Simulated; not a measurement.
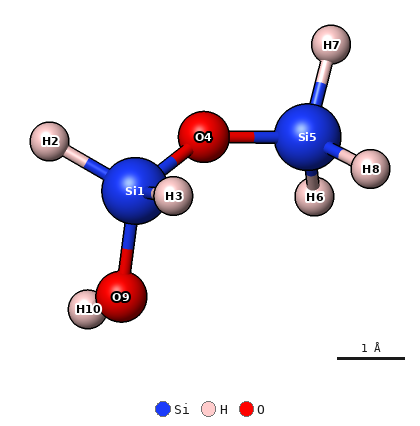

*The structure as given in the input (ball-and-stick view, seen at an oblique angle; atoms are numbered from 1 in the order of the input).*

Bond lengths as drawn: H–O 0.96 Å, H–Si 1.47 to 1.48 Å and O–Si 1.64 to 1.65 Å.

**Molecular dynamics, with input and output: Si2H6O2 (part 1 of 2)**

System: Si2H6O2.
Method: RKS B3LYP-D4/def2-mTZVP.

It belongs to a series of runs on one base structure; here: dynamics from the start. Figures and captions count atoms from 1; the log counts them from 0 in places.

## Output
```
Engine: dft, aarch64-unknown-linux-gnu
Functional definition: B3LYP
  parameter a0 = 0.2
  parameter ax = 0.72
  parameter ac = 0.81
  exchange = (1 - a0 - ax)*slater_x + ax*b88_x + a0*exact_x
  correlation = (1 - ac)*vwn_rpa_c + ac*lyp_c
1115 factors; integrals over basis functions are off by at most 6.5e-4 eV
mean field evaluation 1: about -19944.0852 eV, gradient 7.8e1 eV
mean field evaluation 2: about -19920.5854 eV, gradient 1.4e2 eV
mean field evaluation 4: about -19953.3308 eV, gradient 5.1e0 eV
mean field evaluation 8: about -19953.3948 eV, gradient 4.3e-2 eV
mean field -19953.39479661 eV, -733.2737338788 hartree, gradient 2.8e-5 eV, S^2 0.000000; 0 other end points of the search recorded, 0 dependent functions left out
the calculation of the forces begins
reference -19953.39507942 eV, -733.2737442717 hartree; 25, 25 occupied and 85, 85 virtual orbitals, 1115 factors
md step     0: t =     0.00 fs  T =   450.0 K  F+E_penalty+E_count = -19953.70771639 eV  E_kin = 0.581670 eV  (25 SCF iters)
these checks for a lower state are left out or cut short: starts, cluster_reference, orbital_swaps, neighbouring_geometries, increment
1115 factors; integrals over basis functions are off by at most 6.5e-4 eV
mean field evaluation 16: about -19953.3718 eV, gradient 4.5e-1 eV
mean field -19953.39375500 eV, -733.2736956004 hartree, gradient 1.2e-5 eV, S^2 0.000000; 0 other end points of the search recorded, 0 dependent functions left out
the calculation of the forces begins
reference -19953.39403759 eV, -733.2737059850 hartree; 25, 25 occupied and 85, 85 virtual orbitals, 1115 factors
md step     1: t =     0.25 fs  T =   450.6 K  F+E_penalty+E_count = -19953.70675009 eV  E_kin = 0.582486 eV  (23 SCF iters)
[... from here on the SCF iterations and repeated set-up lines of each step are left out, up to the last step ...]
md step     2: t =     0.50 fs  T =   443.7 K  F+E_penalty+E_count = -19953.70377329 eV  E_kin = 0.573524 eV  (23 SCF iters)
md step     3: t =     0.75 fs  T =   431.3 K  F+E_penalty+E_count = -19953.69888343 eV  E_kin = 0.557552 eV  (23 SCF iters)
md step     4: t =     1.00 fs  T =   428.5 K  F+E_penalty+E_count = -19953.69229478 eV  E_kin = 0.553837 eV  (23 SCF iters)
md step     5: t =     1.25 fs  T =   417.9 K  F+E_penalty+E_count = -19953.68434710 eV  E_kin = 0.540202 eV  (23 SCF iters)
md step     6: t =     1.50 fs  T =   408.5 K  F+E_penalty+E_count = -19953.67533405 eV  E_kin = 0.528008 eV  (23 SCF iters)
md step     7: t =     1.75 fs  T =   395.3 K  F+E_penalty+E_count = -19953.66557630 eV  E_kin = 0.510976 eV  (23 SCF iters)
md step     8: t =     2.00 fs  T =   388.2 K  F+E_penalty+E_count = -19953.65519407 eV  E_kin = 0.501842 eV  (23 SCF iters)
md step     9: t =     2.25 fs  T =   375.5 K  F+E_penalty+E_count = -19953.64433135 eV  E_kin = 0.485414 eV  (23 SCF iters)
md step    10: t =     2.50 fs  T =   369.6 K  F+E_penalty+E_count = -19953.63322877 eV  E_kin = 0.477775 eV  (23 SCF iters)
md step    11: t =     2.75 fs  T =   358.0 K  F+E_penalty+E_count = -19953.62186586 eV  E_kin = 0.462811 eV  (23 SCF iters)
md step    12: t =     3.00 fs  T =   353.1 K  F+E_penalty+E_count = -19953.61029806 eV  E_kin = 0.456481 eV  (23 SCF iters)
md step    13: t =     3.25 fs  T =   343.3 K  F+E_penalty+E_count = -19953.59859790 eV  E_kin = 0.443784 eV  (23 SCF iters)
md step    14: t =     3.50 fs  T =   329.1 K  F+E_penalty+E_count = -19953.58669715 eV  E_kin = 0.425386 eV  (23 SCF iters)
md step    15: t =     3.75 fs  T =   321.6 K  F+E_penalty+E_count = -19953.57449294 eV  E_kin = 0.415636 eV  (23 SCF iters)
md step    16: t =     4.00 fs  T =   309.8 K  F+E_penalty+E_count = -19953.56224026 eV  E_kin = 0.400478 eV  (23 SCF iters)
md step    17: t =     4.25 fs  T =   301.7 K  F+E_penalty+E_count = -19953.55011150 eV  E_kin = 0.389981 eV  (23 SCF iters)
md step    18: t =     4.50 fs  T =   287.4 K  F+E_penalty+E_count = -19953.53818517 eV  E_kin = 0.371477 eV  (23 SCF iters)
md step    19: t =     4.75 fs  T =   276.8 K  F+E_penalty+E_count = -19953.52659818 eV  E_kin = 0.357781 eV  (23 SCF iters)
md step    20: t =     5.00 fs  T =   266.6 K  F+E_penalty+E_count = -19953.51559664 eV  E_kin = 0.344653 eV  (23 SCF iters)
md step    21: t =     5.25 fs  T =   262.7 K  F+E_penalty+E_count = -19953.50526277 eV  E_kin = 0.339541 eV  (27 SCF iters)
md step    22: t =     5.50 fs  T =   253.1 K  F+E_penalty+E_count = -19953.49545488 eV  E_kin = 0.327101 eV  (22 SCF iters)
md step    23: t =     5.75 fs  T =   247.2 K  F+E_penalty+E_count = -19953.48623197 eV  E_kin = 0.319580 eV  (23 SCF iters)
md step    24: t =     6.00 fs  T =   236.1 K  F+E_penalty+E_count = -19953.47757868 eV  E_kin = 0.305136 eV  (23 SCF iters)
md step    25: t =     6.25 fs  T =   229.3 K  F+E_penalty+E_count = -19953.46953209 eV  E_kin = 0.296412 eV  (23 SCF iters)
md step    26: t =     6.50 fs  T =   223.5 K  F+E_penalty+E_count = -19953.46201823 eV  E_kin = 0.288839 eV  (23 SCF iters)
md step    27: t =     6.75 fs  T =   222.4 K  F+E_penalty+E_count = -19953.45476064 eV  E_kin = 0.287455 eV  (23 SCF iters)
md step    28: t =     7.00 fs  T =   217.7 K  F+E_penalty+E_count = -19953.44765065 eV  E_kin = 0.281341 eV  (23 SCF iters)
md step    29: t =     7.25 fs  T =   209.5 K  F+E_penalty+E_count = -19953.44062431 eV  E_kin = 0.270815 eV  (22 SCF iters)
md step    30: t =     7.50 fs  T =   207.8 K  F+E_penalty+E_count = -19953.43365055 eV  E_kin = 0.268598 eV  (23 SCF iters)
md step    31: t =     7.75 fs  T =   201.4 K  F+E_penalty+E_count = -19953.42667331 eV  E_kin = 0.260295 eV  (23 SCF iters)
md step    32: t =     8.00 fs  T =   198.8 K  F+E_penalty+E_count = -19953.41974313 eV  E_kin = 0.256963 eV  (23 SCF iters)
md step    33: t =     8.25 fs  T =   198.5 K  F+E_penalty+E_count = -19953.41278199 eV  E_kin = 0.256571 eV  (23 SCF iters)
md step    34: t =     8.50 fs  T =   192.6 K  F+E_penalty+E_count = -19953.40579979 eV  E_kin = 0.248966 eV  (23 SCF iters)
md step    35: t =     8.75 fs  T =   185.2 K  F+E_penalty+E_count = -19953.39897352 eV  E_kin = 0.239399 eV  (23 SCF iters)
md step    36: t =     9.00 fs  T =   182.7 K  F+E_penalty+E_count = -19953.39241993 eV  E_kin = 0.236103 eV  (24 SCF iters)
md step    37: t =     9.25 fs  T =   175.5 K  F+E_penalty+E_count = -19953.38648508 eV  E_kin = 0.226802 eV  (24 SCF iters)
md step    38: t =     9.50 fs  T =   169.2 K  F+E_penalty+E_count = -19953.38119477 eV  E_kin = 0.218699 eV  (24 SCF iters)
md step    39: t =     9.75 fs  T =   167.6 K  F+E_penalty+E_count = -19953.37653188 eV  E_kin = 0.216617 eV  (24 SCF iters)
md step    40: t =    10.00 fs  T =   164.2 K  F+E_penalty+E_count = -19953.37281406 eV  E_kin = 0.212222 eV  (24 SCF iters)
md step    41: t =    10.25 fs  T =   162.3 K  F+E_penalty+E_count = -19953.37033198 eV  E_kin = 0.209793 eV  (24 SCF iters)
md step    42: t =    10.50 fs  T =   162.3 K  F+E_penalty+E_count = -19953.36924636 eV  E_kin = 0.209830 eV  (24 SCF iters)
md step    43: t =    10.75 fs  T =   162.6 K  F+E_penalty+E_count = -19953.36958173 eV  E_kin = 0.210200 eV  (24 SCF iters)
md step    44: t =    11.00 fs  T =   165.0 K  F+E_penalty+E_count = -19953.37128939 eV  E_kin = 0.213229 eV  (24 SCF iters)
md step    45: t =    11.25 fs  T =   165.5 K  F+E_penalty+E_count = -19953.37404274 eV  E_kin = 0.213933 eV  (27 SCF iters)
md step    46: t =    11.50 fs  T =   168.5 K  F+E_penalty+E_count = -19953.37764674 eV  E_kin = 0.217744 eV  (24 SCF iters)
md step    47: t =    11.75 fs  T =   168.9 K  F+E_penalty+E_count = -19953.38205987 eV  E_kin = 0.218270 eV  (24 SCF iters)
md step    48: t =    12.00 fs  T =   173.8 K  F+E_penalty+E_count = -19953.38718499 eV  E_kin = 0.224634 eV  (24 SCF iters)
md step    49: t =    12.25 fs  T =   179.5 K  F+E_penalty+E_count = -19953.39304115 eV  E_kin = 0.231974 eV  (24 SCF iters)
md step    50: t =    12.50 fs  T =   184.7 K  F+E_penalty+E_count = -19953.39950806 eV  E_kin = 0.238764 eV  (24 SCF iters)
md step    51: t =    12.75 fs  T =   189.7 K  F+E_penalty+E_count = -19953.40632314 eV  E_kin = 0.245217 eV  (24 SCF iters)
md step    52: t =    13.00 fs  T =   198.6 K  F+E_penalty+E_count = -19953.41342733 eV  E_kin = 0.256751 eV  (24 SCF iters)
md step    53: t =    13.25 fs  T =   205.8 K  F+E_penalty+E_count = -19953.42076612 eV  E_kin = 0.265973 eV  (24 SCF iters)
md step    54: t =    13.50 fs  T =   211.8 K  F+E_penalty+E_count = -19953.42826180 eV  E_kin = 0.273714 eV  (24 SCF iters)
md step    55: t =    13.75 fs  T =   220.3 K  F+E_penalty+E_count = -19953.43586177 eV  E_kin = 0.284718 eV  (24 SCF iters)
md step    56: t =    14.00 fs  T =   225.1 K  F+E_penalty+E_count = -19953.44346821 eV  E_kin = 0.290979 eV  (24 SCF iters)
md step    57: t =    14.25 fs  T =   231.0 K  F+E_penalty+E_count = -19953.45105388 eV  E_kin = 0.298557 eV  (24 SCF iters)
md step    58: t =    14.50 fs  T =   235.3 K  F+E_penalty+E_count = -19953.45849382 eV  E_kin = 0.304142 eV  (24 SCF iters)
md step    59: t =    14.75 fs  T =   235.5 K  F+E_penalty+E_count = -19953.46562579 eV  E_kin = 0.304418 eV  (24 SCF iters)
md step    60: t =    15.00 fs  T =   241.8 K  F+E_penalty+E_count = -19953.47247502 eV  E_kin = 0.312488 eV  (24 SCF iters)
md step    61: t =    15.25 fs  T =   245.9 K  F+E_penalty+E_count = -19953.47910162 eV  E_kin = 0.317864 eV  (24 SCF iters)
md step    62: t =    15.50 fs  T =   254.4 K  F+E_penalty+E_count = -19953.48544501 eV  E_kin = 0.328872 eV  (24 SCF iters)
md step    63: t =    15.75 fs  T =   257.6 K  F+E_penalty+E_count = -19953.49142182 eV  E_kin = 0.333001 eV  (24 SCF iters)
md step    64: t =    16.00 fs  T =   257.9 K  F+E_penalty+E_count = -19953.49711051 eV  E_kin = 0.333371 eV  (24 SCF iters)
md step    65: t =    16.25 fs  T =   262.2 K  F+E_penalty+E_count = -19953.50243968 eV  E_kin = 0.338887 eV  (24 SCF iters)
md step    66: t =    16.50 fs  T =   264.8 K  F+E_penalty+E_count = -19953.50722462 eV  E_kin = 0.342328 eV  (23 SCF iters)
md step    67: t =    16.75 fs  T =   267.8 K  F+E_penalty+E_count = -19953.51155375 eV  E_kin = 0.346171 eV  (23 SCF iters)
md step    68: t =    17.00 fs  T =   271.6 K  F+E_penalty+E_count = -19953.51556338 eV  E_kin = 0.351014 eV  (26 SCF iters)
md step    69: t =    17.25 fs  T =   274.4 K  F+E_penalty+E_count = -19953.51937588 eV  E_kin = 0.354698 eV  (23 SCF iters)
md step    70: t =    17.50 fs  T =   282.7 K  F+E_penalty+E_count = -19953.52300822 eV  E_kin = 0.365425 eV  (23 SCF iters)
md step    71: t =    17.75 fs  T =   287.0 K  F+E_penalty+E_count = -19953.52638158 eV  E_kin = 0.370984 eV  (23 SCF iters)
md step    72: t =    18.00 fs  T =   289.7 K  F+E_penalty+E_count = -19953.52974918 eV  E_kin = 0.374449 eV  (23 SCF iters)
md step    73: t =    18.25 fs  T =   292.3 K  F+E_penalty+E_count = -19953.53331958 eV  E_kin = 0.377786 eV  (23 SCF iters)
md step    74: t =    18.50 fs  T =   291.9 K  F+E_penalty+E_count = -19953.53699642 eV  E_kin = 0.377339 eV  (23 SCF iters)
md step    75: t =    18.75 fs  T =   291.8 K  F+E_penalty+E_count = -19953.54083431 eV  E_kin = 0.377144 eV  (22 SCF iters)
md step    76: t =    19.00 fs  T =   296.4 K  F+E_penalty+E_count = -19953.54480692 eV  E_kin = 0.383086 eV  (23 SCF iters)
md step    77: t =    19.25 fs  T =   296.7 K  F+E_penalty+E_count = -19953.54882069 eV  E_kin = 0.383512 eV  (23 SCF iters)
md step    78: t =    19.50 fs  T =   302.2 K  F+E_penalty+E_count = -19953.55302791 eV  E_kin = 0.390661 eV  (23 SCF iters)
md step    79: t =    19.75 fs  T =   305.2 K  F+E_penalty+E_count = -19953.55734834 eV  E_kin = 0.394444 eV  (23 SCF iters)
md step    80: t =    20.00 fs  T =   308.3 K  F+E_penalty+E_count = -19953.56157762 eV  E_kin = 0.398449 eV  (23 SCF iters)
md step    81: t =    20.25 fs  T =   309.9 K  F+E_penalty+E_count = -19953.56543279 eV  E_kin = 0.400524 eV  (23 SCF iters)
md step    82: t =    20.50 fs  T =   313.9 K  F+E_penalty+E_count = -19953.56869869 eV  E_kin = 0.405787 eV  (23 SCF iters)
md step    83: t =    20.75 fs  T =   315.7 K  F+E_penalty+E_count = -19953.57136974 eV  E_kin = 0.408012 eV  (23 SCF iters)
md step    84: t =    21.00 fs  T =   320.5 K  F+E_penalty+E_count = -19953.57330159 eV  E_kin = 0.414330 eV  (23 SCF iters)
md step    85: t =    21.25 fs  T =   320.8 K  F+E_penalty+E_count = -19953.57435849 eV  E_kin = 0.414648 eV  (23 SCF iters)
md step    86: t =    21.50 fs  T =   323.0 K  F+E_penalty+E_count = -19953.57441659 eV  E_kin = 0.417464 eV  (23 SCF iters)
md step    87: t =    21.75 fs  T =   325.8 K  F+E_penalty+E_count = -19953.57343429 eV  E_kin = 0.421188 eV  (23 SCF iters)
md step    88: t =    22.00 fs  T =   322.9 K  F+E_penalty+E_count = -19953.57149922 eV  E_kin = 0.417346 eV  (23 SCF iters)
md step    89: t =    22.25 fs  T =   321.3 K  F+E_penalty+E_count = -19953.56893487 eV  E_kin = 0.415272 eV  (23 SCF iters)
md step    90: t =    22.50 fs  T =   322.5 K  F+E_penalty+E_count = -19953.56602853 eV  E_kin = 0.416801 eV  (23 SCF iters)
md step    91: t =    22.75 fs  T =   319.4 K  F+E_penalty+E_count = -19953.56292565 eV  E_kin = 0.412798 eV  (26 SCF iters)
md step    92: t =    23.00 fs  T =   316.7 K  F+E_penalty+E_count = -19953.55989769 eV  E_kin = 0.409322 eV  (23 SCF iters)
md step    93: t =    23.25 fs  T =   310.6 K  F+E_penalty+E_count = -19953.55706323 eV  E_kin = 0.401538 eV  (23 SCF iters)
md step    94: t =    23.50 fs  T =   311.6 K  F+E_penalty+E_count = -19953.55437359 eV  E_kin = 0.402828 eV  (23 SCF iters)
md step    95: t =    23.75 fs  T =   309.8 K  F+E_penalty+E_count = -19953.55177269 eV  E_kin = 0.400467 eV  (23 SCF iters)
md step    96: t =    24.00 fs  T =   307.6 K  F+E_penalty+E_count = -19953.54937288 eV  E_kin = 0.397638 eV  (23 SCF iters)
md step    97: t =    24.25 fs  T =   304.4 K  F+E_penalty+E_count = -19953.54735172 eV  E_kin = 0.393433 eV  (23 SCF iters)
md step    98: t =    24.50 fs  T =   297.0 K  F+E_penalty+E_count = -19953.54571164 eV  E_kin = 0.383841 eV  (23 SCF iters)
md step    99: t =    24.75 fs  T =   294.6 K  F+E_penalty+E_count = -19953.54454255 eV  E_kin = 0.380786 eV  (23 SCF iters)
md step   100: t =    25.00 fs  T =   295.5 K  F+E_penalty+E_count = -19953.54381050 eV  E_kin = 0.381968 eV  (23 SCF iters)
md step   101: t =    25.25 fs  T =   295.5 K  F+E_penalty+E_count = -19953.54355248 eV  E_kin = 0.381901 eV  (23 SCF iters)
md step   102: t =    25.50 fs  T =   286.8 K  F+E_penalty+E_count = -19953.54384333 eV  E_kin = 0.370711 eV  (23 SCF iters)
md step   103: t =    25.75 fs  T =   284.2 K  F+E_penalty+E_count = -19953.54463922 eV  E_kin = 0.367294 eV  (23 SCF iters)
md step   104: t =    26.00 fs  T =   288.9 K  F+E_penalty+E_count = -19953.54596412 eV  E_kin = 0.373464 eV  (23 SCF iters)
md step   105: t =    26.25 fs  T =   293.8 K  F+E_penalty+E_count = -19953.54785321 eV  E_kin = 0.379751 eV  (23 SCF iters)
md step   106: t =    26.50 fs  T =   291.4 K  F+E_penalty+E_count = -19953.55015716 eV  E_kin = 0.376697 eV  (23 SCF iters)
md step   107: t =    26.75 fs  T =   287.2 K  F+E_penalty+E_count = -19953.55259659 eV  E_kin = 0.371286 eV  (23 SCF iters)
md step   108: t =    27.00 fs  T =   294.4 K  F+E_penalty+E_count = -19953.55519031 eV  E_kin = 0.380484 eV  (23 SCF iters)
md step   109: t =    27.25 fs  T =   295.1 K  F+E_penalty+E_count = -19953.55803168 eV  E_kin = 0.381426 eV  (23 SCF iters)
md step   110: t =    27.50 fs  T =   303.3 K  F+E_penalty+E_count = -19953.56091672 eV  E_kin = 0.392024 eV  (23 SCF iters)
md step   111: t =    27.75 fs  T =   306.8 K  F+E_penalty+E_count = -19953.56376709 eV  E_kin = 0.396529 eV  (23 SCF iters)
md step   112: t =    28.00 fs  T =   308.2 K  F+E_penalty+E_count = -19953.56656922 eV  E_kin = 0.398379 eV  (23 SCF iters)
md step   113: t =    28.25 fs  T =   305.0 K  F+E_penalty+E_count = -19953.56896791 eV  E_kin = 0.394267 eV  (22 SCF iters)
md step   114: t =    28.50 fs  T =   306.2 K  F+E_penalty+E_count = -19953.57087111 eV  E_kin = 0.395800 eV  (26 SCF iters)
md step   115: t =    28.75 fs  T =   303.1 K  F+E_penalty+E_count = -19953.57223308 eV  E_kin = 0.391819 eV  (23 SCF iters)
md step   116: t =    29.00 fs  T =   305.6 K  F+E_penalty+E_count = -19953.57285850 eV  E_kin = 0.394991 eV  (23 SCF iters)
md step   117: t =    29.25 fs  T =   306.5 K  F+E_penalty+E_count = -19953.57261461 eV  E_kin = 0.396156 eV  (22 SCF iters)
md step   118: t =    29.50 fs  T =   302.7 K  F+E_penalty+E_count = -19953.57135915 eV  E_kin = 0.391269 eV  (23 SCF iters)
md step   119: t =    29.75 fs  T =   304.7 K  F+E_penalty+E_count = -19953.56900306 eV  E_kin = 0.393874 eV  (23 SCF iters)
md step   120: t =    30.00 fs  T =   301.4 K  F+E_penalty+E_count = -19953.56548905 eV  E_kin = 0.389570 eV  (23 SCF iters)
md step   121: t =    30.25 fs  T =   296.3 K  F+E_penalty+E_count = -19953.56086759 eV  E_kin = 0.383023 eV  (23 SCF iters)
md step   122: t =    30.50 fs  T =   292.7 K  F+E_penalty+E_count = -19953.55527053 eV  E_kin = 0.378391 eV  (23 SCF iters)
md step   123: t =    30.75 fs  T =   283.7 K  F+E_penalty+E_count = -19953.54889229 eV  E_kin = 0.366757 eV  (23 SCF iters)
md step   124: t =    31.00 fs  T =   276.6 K  F+E_penalty+E_count = -19953.54177503 eV  E_kin = 0.357553 eV  (23 SCF iters)
md step   125: t =    31.25 fs  T =   269.7 K  F+E_penalty+E_count = -19953.53404934 eV  E_kin = 0.348605 eV  (23 SCF iters)
md step   126: t =    31.50 fs  T =   263.4 K  F+E_penalty+E_count = -19953.52596447 eV  E_kin = 0.340441 eV  (23 SCF iters)
md step   127: t =    31.75 fs  T =   259.1 K  F+E_penalty+E_count = -19953.51763920 eV  E_kin = 0.334871 eV  (23 SCF iters)
md step   128: t =    32.00 fs  T =   251.1 K  F+E_penalty+E_count = -19953.50928767 eV  E_kin = 0.324549 eV  (23 SCF iters)
md step   129: t =    32.25 fs  T =   244.2 K  F+E_penalty+E_count = -19953.50145065 eV  E_kin = 0.315674 eV  (23 SCF iters)
md step   130: t =    32.50 fs  T =   238.5 K  F+E_penalty+E_count = -19953.49456642 eV  E_kin = 0.308276 eV  (23 SCF iters)
md step   131: t =    32.75 fs  T =   230.5 K  F+E_penalty+E_count = -19953.48873807 eV  E_kin = 0.297956 eV  (23 SCF iters)
md step   132: t =    33.00 fs  T =   231.2 K  F+E_penalty+E_count = -19953.48377984 eV  E_kin = 0.298897 eV  (24 SCF iters)
md step   133: t =    33.25 fs  T =   231.3 K  F+E_penalty+E_count = -19953.47966578 eV  E_kin = 0.298915 eV  (24 SCF iters)
md step   134: t =    33.50 fs  T =   229.4 K  F+E_penalty+E_count = -19953.47652010 eV  E_kin = 0.296501 eV  (23 SCF iters)
```

Run time: the B3LYP-D4/def2-mTZVP dynamics run behind this (10 atoms in its input) took 6.4 min on 2 threads of Arm Neoverse V2, with a peak memory of 0.23 GiB. Command: `dft run input.yaml --threads 2 --pin off --max-ram 3072MiB --backend cpu --events-out ev --progress --plain --runs-dir out`. The host was shared, and the program was a development build.
